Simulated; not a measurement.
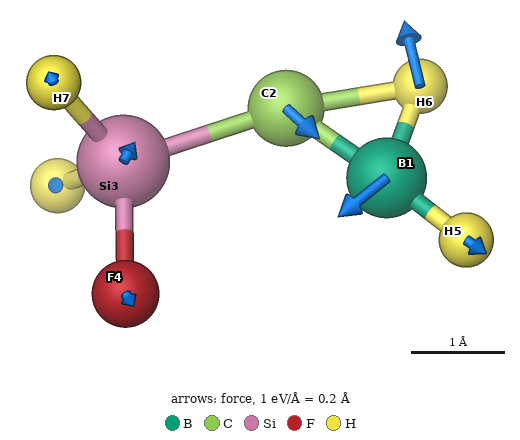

Starting geometry of CH4BFSi with the computed forces as blue arrows. A ball-and-stick model, seen at a tilt.

The run was meant to prepare an end point of a later path (hydrogen shift) calculation, from a guessed geometry; whether the relaxed structure still is that end point isn't judged here.

Theory: RKS PBE-D4/def2-SVP.

Input file:
```yaml
crystal:
  periodic: [false, false, false]
  atoms:
    - { symbol: B, position_ang: [-0.66101, 1.60143, -0.43401] }
    - { symbol: C, position_ang: [0.08278, 0.8057, 0.41392] }
    - { symbol: Si, position_ang: [0.31812, -1.03083, 0.11933] }
    - { symbol: F, position_ang: [-0.44208, -1.4431, -1.2438] }
    - { symbol: H, position_ang: [-1.28971, 2.20794, -1.17621] }
    - { symbol: H, position_ang: [-0.24719, 2.24446, 0.45152] }
    - { symbol: H, position_ang: [1.70948, -1.39854, -0.12762] }
    - { symbol: H, position_ang: [-0.31329, -1.86339, 1.13929] }
basis:
  gaussian: { orbitals: def2-SVP }
hamiltonian:
  xc: pbe
  dispersion: d4
relax:
  f_tol: 0.02
  max_steps: 50
output:
  orbitals: {}
```

Command:
```bash
dft run input.yaml --threads 1 --pin off --max-ram 2048MiB --backend cpu --events-out ev --progress --plain --runs-dir out
```

> Is this structure relaxed? If not, where do the atoms go?

It isn't relaxed: the largest force vector, on H6, is 4.12 eV/Å. The final displacements follow the starting forces only in part (cosine between the two patterns 0.58). The largest move after the best rigid fit is that of H6, 1.23 Å. Largest moves by element: H 1.23 Å, B 0.31 Å, F 0.27 Å, C 0.25 Å, Si 0.24 Å. Some distances before and after: B1–H6 1.170 → 2.260 Å, C2–H6 1.477 → 1.100 Å, B1–H5 1.146 → 1.194 Å, Si3–H7 1.460 → 1.504 Å. Bonds break: B1–H6 (1.17 → 2.26 Å). Bond angles that change, for instance: B1–C2–Si3 122.4° → 110.1°, F4–Si3–H7 104.0° → 107.6°, H7–Si3–H8 112.7° → 109.3°. After 14 geometry steps the energy has fallen by 60.4 kcal/mol. The largest force component goes from 3.5 to 0.0062 eV/Å. Cost: 32 s on 1 thread of Arm Neoverse V2, on a shared host, peak memory 0.14 GiB.
